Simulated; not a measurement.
# AlBH (doublet): inputs that go wrong at distance Al2–H3 = 2.606 Å

2 inputs are run for AlBH (doublet) as typed; the log has to tell whether the result can be used and what must change.

Method: the settings change from run to run; program: unnamed code, Gaussian basis.

22 further runs of the same task are left out: 4 for a known fault of the program, 13 that didn't finish, 5 set aside as unsound or not needed.

### 1 What is computed

The geometry derives from a PBE0/def2-TZVP stationary point (not a proven minimum). One bond is set to the value named and the two fragments are kept rigid.

3 atoms, charge 0, spin multiplicity 2.

Atoms are counted from 1 here; the program's logs count them from 0.

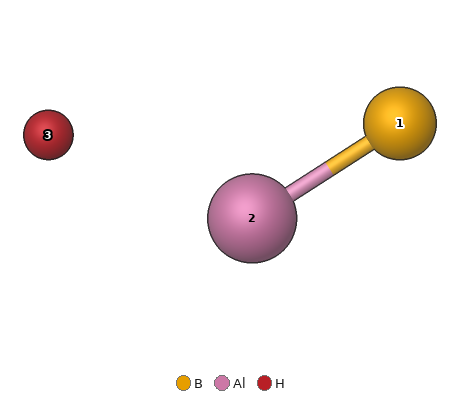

The geometry (boron amber, aluminium pink, hydrogen red); atoms are numbered from 1 in the order of the file.

### 2 Attempt 1

Input file in.yaml:

```yaml
crystal:
  periodic: [false, false, false]
  atoms:
    - {symbol: B, position_ang: [0.000000, -0.119248, 1.533213]}
    - {symbol: Al, position_ang: [0.000000, 0.116357, -0.530036]}
    - {symbol: H, position_ang: [0.000000, -1.835730, -2.256474]}
basis:
  gaussian: {orbitals: def2-mTZVP}
magnetization: {spin_polarized: false, initial_magnetization: 1}
correlation: {method: sc_nevpt2, electrons: outside_noble_gas, active_space: {window: {electrons: 3, orbitals: 3}, places: [1, 2]}}
```

On the command line:

```console
dft run in.yaml --threads 1 --pin off --events-out ev --progress --plain --max-ram 2393MiB
```

The program printed:

```text
Error: invalid value for `correlation.active_space`: name one of window, places and ras
```

Run time: 0.03 s. Hardware: 1 thread of Arm Neoverse V2, shared host.

What is wrong: The run was refused. The active space is defined twice. To mend it, keep one definition.

### 3 Attempt 2

Input file in.yaml:

```yaml
crystal:
  periodic: [false, false, false]
  atoms:
    - {symbol: B, position_ang: [0.000000, -0.119248, 1.533213]}
    - {symbol: Al, position_ang: [0.000000, 0.116357, -0.530036]}
    - {symbol: H, position_ang: [0.000000, -1.835730, -2.256474]}
basis:
  gaussian: {orbitals: 6-31G}
magnetization: {spin_polarized: true, initial_magnetization: 2}
correlation: {method: ccsd_t, electrons: outside_noble_gas}
scf: {lower_state_search: off}
```

Launched as before.

The program printed:

```text
Error: a molecule whose nuclei and cores have a total charge of 19 cannot have a net charge of 0 together with 2 unpaired electrons
```

It took 0.03 s on 1 thread of Arm Neoverse V2, shared host.

Diagnosis: The run was refused. The number of unpaired electrons doesn't fit the electron count. Cure: make charge and initial_magnetization agree.

### 4 Summary

```tsv
attempt	level	ended	cause	time
1	NEVPT2(3,3)/def2-mTZVP	refused	the active space is defined twice	0.03 s
2	CCSD(T) on UHF/6-31G	refused	the number of unpaired electrons doesn't fit the electron count	0.03 s
```

2 refused.
